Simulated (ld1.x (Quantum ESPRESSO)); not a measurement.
# A TM potential for Os, from input to tests

Task: generate the file, and judge it by its errors in other configurations, its logarithmic derivatives, its ghosts and its cutoff.

The numbers are computed with ld1.x (Quantum ESPRESSO) 7.5 (PBE, scalar-relativistic, spin-unpolarised reference atom).

### 1 Settings

Typed settings, in words:

| Item | Value |
| --- | --- |
| element | osmium (Os, Z = 76) |
| type | norm-conserving Troullier–Martins (Kleinman–Bylander form) |
| frozen core | [Xe] 4f14 |
| valence charge | 8 |
| reference configuration | 5d6 6s1 6p1 |
| partial waves | 6s (bound): rc 1.48 bohr; 6p (bound): rc 2.00 bohr; 5d (bound): rc 1.26 bohr |
| local potential | all-electron potential smoothed inside 1.72 bohr (lloc = -2) |
| core correction | a·sin(br)/r model core inside 1.60 bohr |

The nodes and maxima of the atom's own shells, from an earlier all-electron run, set the scale for the radii.

All-electron outer shells of the reference configuration (PBE, scalar-relativistic, ld1.x):

| shell | level (eV) | outermost node (bohr) | outermost maximum (bohr) |
| --- | --- | --- | --- |
| 4f | -53.77 | – | 0.40 |
| 5p | -52.65 | 0.55 | 1.03 |
| 5d | -7.92 | 0.60 | 1.36 |
| 6s | -7.36 | 1.20 | 2.45 |
| 6p | -2.12 | 1.43 | 3.43 |

### 2 Generation

File Os.in:

```
 &input
   title='Os', zed=76., rel=1, dft='PBE', iswitch=3,
   config='[Xe] 4f14 5d6 6s1 6p1',
   nld=3, rlderiv=2.20, eminld=-3.0, emaxld=5.0, deld=0.02
 /
 &inputp
   pseudotype=2, tm=.true., lloc=-2, rcloc=1.72,
   nlcc=.true., rcore=1.60,
   file_pseudopw='Os.UPF', file_wfcaegen='ae.wfc', file_wfcncgen='nc.wfc', file_beta='beta', file_chi='chi'
 /
3
6S  1  0   1.00   0.00  1.48  1.48  0.0
6P  2  1   1.00   0.00  2.00  2.00  0.0
5D  3  2   6.00   0.00  1.26  1.26  0.0
 &test
   configts(1)='5d6 6s1 6p1'
 /
```

On the command line:

```console
ld1.x < Os.in > Os.out
```

What the program wrote to Os.out (without the banner and most projector matrices):

```text
     Program LD1 v.7.5
     --------------------------- All-electron run ----------------------------

     Os
     scalar relativistic calculation

     atomic number is 76.00
     dft =PBE   lsd =0 sic =0 latt =0  beta=0.20 tr2=1.0E-14
     Exchange-correlation= PBE
                           (   1   4   3   4   0   0   0)
     mesh =1275 r(mesh) =  98.91557 a.u. xmin = -7.00 dx = 0.01250
     1 Ry =  13.60569312 eV, c = 137.03599908

     n l     nl                  e(Ry)          e(Ha)          e(eV)
     1 0     1S 1( 2.00)     -5430.2792     -2715.1396    -73882.7119
     2 0     2S 1( 2.00)      -945.8293      -472.9147    -12868.6636
     2 1     2P 1( 6.00)      -823.4905      -411.7453    -11204.1592
     3 0     3S 1( 2.00)      -220.2098      -110.1049     -2996.1076
     3 1     3P 1( 6.00)      -184.2950       -92.1475     -2507.4618
     4 0     4S 1( 2.00)       -46.5766       -23.2883      -633.7076
     4 1     4P 1( 6.00)       -34.7995       -17.3997      -473.4708
     3 2     3D 1(10.00)      -144.2084       -72.1042     -1962.0557
     5 0     5S 1( 2.00)        -6.8613        -3.4307       -93.3532
     5 1     5P 1( 6.00)        -3.8698        -1.9349       -52.6508
     4 2     4D 1(10.00)       -20.1864       -10.0932      -274.6499
     4 3     4F 1(14.00)        -3.9519        -1.9759       -53.7680
     5 2     5D 1( 6.00)        -0.5819        -0.2909        -7.9169
     6 0     6S 1( 1.00)        -0.5410        -0.2705        -7.3606
     6 1     6P 1( 1.00)        -0.1557        -0.0778        -2.1181

     final scf error:  8.4E-15 reached in  32 iterations

     Etot =  -34507.344500 Ry,  -17253.672250 Ha, -469496.339761 eV

     Ekin =   38256.469605 Ry,   19128.234802 Ha,  520505.785411 eV
     Encl =  -85521.902156 Ry,  -42760.951078 Ha,-1163584.756028 eV
     Eh   =   13434.264074 Ry,    6717.132037 Ha,  182782.474319 eV
     Exc  =    -676.176023 Ry,    -338.088011 Ha,   -9199.843464 eV

     normalization and overlap integrals

     s(1S/1S) =  1.000000  <r> =   0.0177  <r2> =    0.0004  r(max) =   0.0110
     s(2S/2S) =  1.000000  <r> =   0.0749  <r2> =    0.0066  r(max) =   0.0636
     s(2P/2P) =  1.000000  <r> =   0.0673  <r2> =    0.0055  r(max) =   0.0520
     s(3S/3S) =  1.000000  <r> =   0.1939  <r2> =    0.0430  r(max) =   0.1794
     s(3P/3P) =  1.000000  <r> =   0.1945  <r2> =    0.0439  r(max) =   0.1772
     s(4S/4S) =  1.000000  <r> =   0.4318  <r2> =    0.2104  r(max) =   0.4042
     s(4P/4P) =  1.000000  <r> =   0.4594  <r2> =    0.2400  r(max) =   0.4250
     s(3D/3D) =  1.000000  <r> =   0.1762  <r2> =    0.0364  r(max) =   0.1450
     s(5S/5S) =  1.000000  <r> =   1.0060  <r2> =    1.1363  r(max) =   0.9110
     s(5P/5P) =  1.000000  <r> =   1.1692  <r2> =    1.5483  r(max) =   1.0323
     s(4D/4D) =  1.000000  <r> =   0.4890  <r2> =    0.2767  r(max) =   0.4357
     s(4F/4F) =  1.000000  <r> =   0.5566  <r2> =    0.3822  r(max) =   0.4042
     s(5D/5D) =  1.000000  <r> =   1.7836  <r2> =    3.8225  r(max) =   1.3590
     s(6S/6S) =  1.000000  <r> =   2.9083  <r2> =    9.6590  r(max) =   2.4455
     s(6P/6P) =  1.000000  <r> =   4.3872  <r2> =   22.6304  r(max) =   3.4273

     ------------------------ End of All-electron run ------------------------

     --------------------- Generating NC pseudopotential ---------------------

      Generating local potential from pseudized AE potential:
      Matching radius rcloc =   1.7200
      Enforcing V''(0)=0 (lloc=-2)

      Local pseudo, rcloc= 1.723 Estimated cut-off energy=    10.87 Ry

      Computing core charge for nlcc:

       r > 1.62 : true rho core
       r < 1.62 : rho core = a sin(br)/r    a=   4.58  b=   1.67

      Integrated core pseudo-charge :   5.66

      Wfc   6S  rcut= 1.483  Using Troullier-Martins method

      Wfc   6P  rcut= 2.002  Using Troullier-Martins method

      Wfc   5D  rcut= 1.245  Using Troullier-Martins method

     ------------------- End of pseudopotential generation -------------------

     [... the all-electron block is printed once more ...]


     Computing logarithmic derivative in   2.19907
     Computing logarithmic derivative in   2.19907
     Computing the partial wave expansion
     R is outside the sphere for l=    0 j= 0.00
     R is outside the sphere for l=    1 j= 0.00
     R is outside the sphere for l=    2 j= 0.00

     ---------------------- Testing the pseudopotential ----------------------

     Os
     scalar relativistic calculation

     atomic number is 76.00   valence charge is  8.00
     dft =PBE   lsd =0 sic =0 latt =0  beta=0.20 tr2=1.0E-14
     mesh =1275 r(mesh) =  98.91557 xmin = -7.00 dx = 0.01250

     n l     nl             e AE (Ry)        e PS (Ry)    De AE-PS (Ry)
     3 2     5D   1( 6.00)       -0.58188       -0.58184       -0.00005
     1 0     6S   1( 1.00)       -0.54099       -0.54098       -0.00002
     2 1     6P   1( 1.00)       -0.15568       -0.15568       -0.00000

     eps = 3.0E-15  iter =  8

     Etot =  -34507.344500 Ry,  -17253.672250 Ha, -469496.339761 eV
     Etotps =   -36.147292 Ry,     -18.073646 Ha,    -491.808963 eV

     Ekin =      26.099095 Ry,      13.049548 Ha,     355.096278 eV
     Encl =     -70.610097 Ry,     -35.305048 Ha,    -960.699311 eV
     Ehrt =      26.899838 Ry,      13.449919 Ha,     365.990936 eV
     Ecxc =     -13.571990 Ry,      -6.785995 Ha,    -184.656329 eV
     (Ecc =      -5.996429 Ry,      -2.998214 Ha,     -81.585571 eV)
     Epseu=      -4.964138 Ry,      -2.482069 Ha,     -67.540537 eV

     ---------------------- End of pseudopotential test ----------------------
```

Wall time 3.3 s (1 thread of Neoverse-V1, shared host). (Generation and the later configuration tests together.)

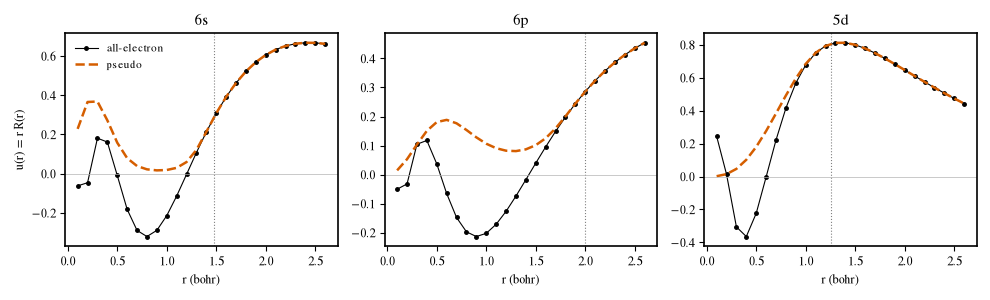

Bound waves of the atom and their pseudo partners (6s, 6p, 5d), with the matching radii dotted. The curves join 26 sampled radii, too few to resolve the innermost nodes.

(Continued in part 2 of 2.)
